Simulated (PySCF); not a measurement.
**C4H9NO2Si: density, localisation and related maps**

Input

```
{"job": {"kind": "nmr", "xc": "PBE0", "basis": "pcSseg-1"}, "charge": 0, "multiplicity": 1}
O      2.535306    -1.689500    -0.804502
C      2.154626    -0.654086    -0.316026
N      0.886892    -0.350050     0.013843
C     -0.161503    -1.336318    -0.197628
C     -1.449408    -0.566052    -0.469854
C     -1.512394     0.596753     0.528384
Si     0.300555     1.129976     0.746999
O      0.833449     2.458214    -0.010617
H      2.836830     0.187773    -0.094979
H     -0.264981    -1.949832     0.703378
H      0.123884    -1.987798    -1.025877
H     -2.314694    -1.223963    -0.388747
H     -1.417206    -0.171709    -1.487647
H     -2.177018     1.382279     0.173849
H     -1.922591     0.245040     1.474164
H      0.793459     1.339874     2.096370
H      0.747797     2.601429    -0.951018
```

Launched as:

```sh
OMP_NUM_THREADS=1 python probes_run.py task.json out
```

Geometry: GFN2-xTB.

All numbers below come from PBE0/pcSseg-1, SCF density, gas phase, non-relativistic in PySCF 2.14.0.

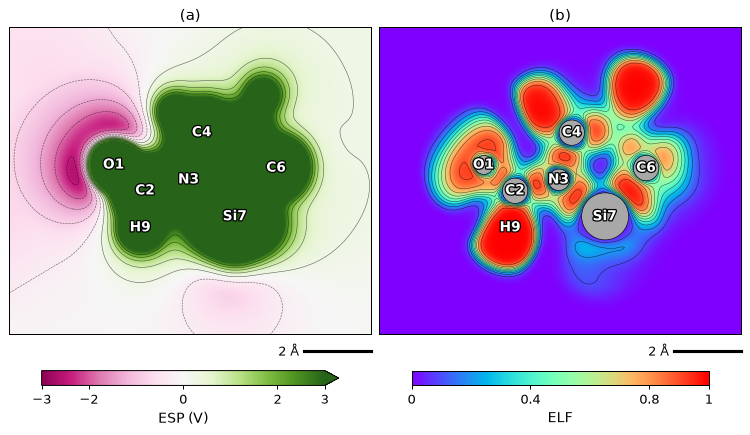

Figure 1. (a) molecular electrostatic potential; (b) ELF on the plane of atoms C2, N3 and Si7. Grey discs cover the atomic cores in the ELF map.

Q: What does the map show?

A:
- The plane passes through O, C, N, Si and H nuclei.
- C–O (1.21 Å): the ELF peaks at about 0.85 between the atoms: a short, multiple covalent bond.
- C–N (1.34 Å): the ELF peaks at about 0.90 between the atoms; localised, covalent bonding.
- Si–N (1.75 Å): the ELF peaks at about 0.90 between the atoms; a shared but strongly polarised pair.
- C–Si (1.90 Å): the ELF peaks at about 0.95 between the atoms; localised, covalent bonding.
- The ELF also peaks beside O1, away from the bonds: lone-pair regions.
- In this plane, outside the dense part of the molecule, the potential is most negative (−2.6 V) near O1.

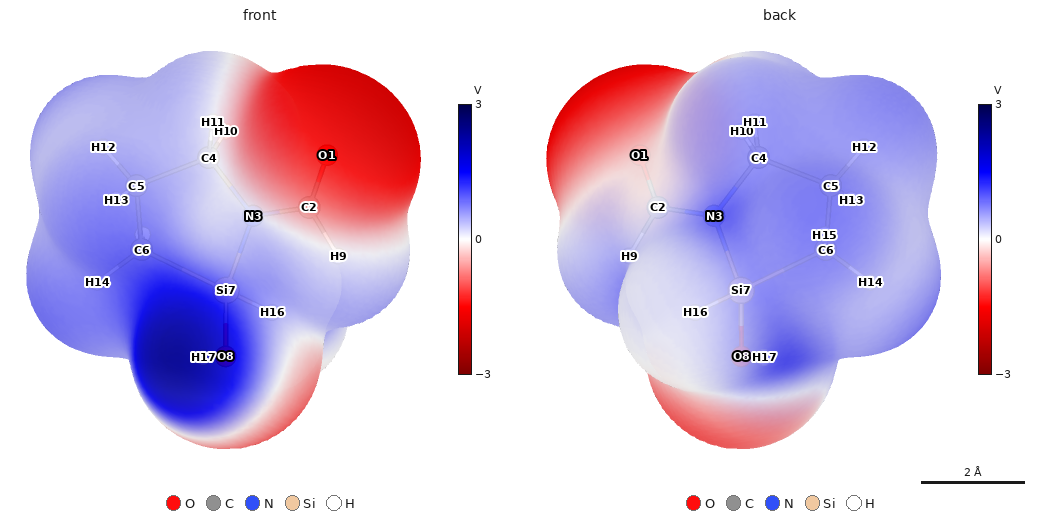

Figure 2. The electrostatic potential painted on the density surface at 0.001 e/bohr³, seen from the front and from behind; the colour scale runs from red (negative) to blue (positive).

Q: Where is the surface potential most negative and most positive?

A: The most negative region (about −1.9 V) lies over O1, the most positive (about +2.3 V) over H17. O1 is a likely acceptor of a hydrogen bond.

Q: What dipole moment does the calculation give?

A: Its dipole moment is 3.95 D.

The PBE0/pcSseg-1 NMR shielding run behind this (17 atoms in its input) took 61 s of wall time on one thread of Intel Xeon at 2.7 GHz, with a peak memory of 0.84 GiB. The host was shared with other jobs.
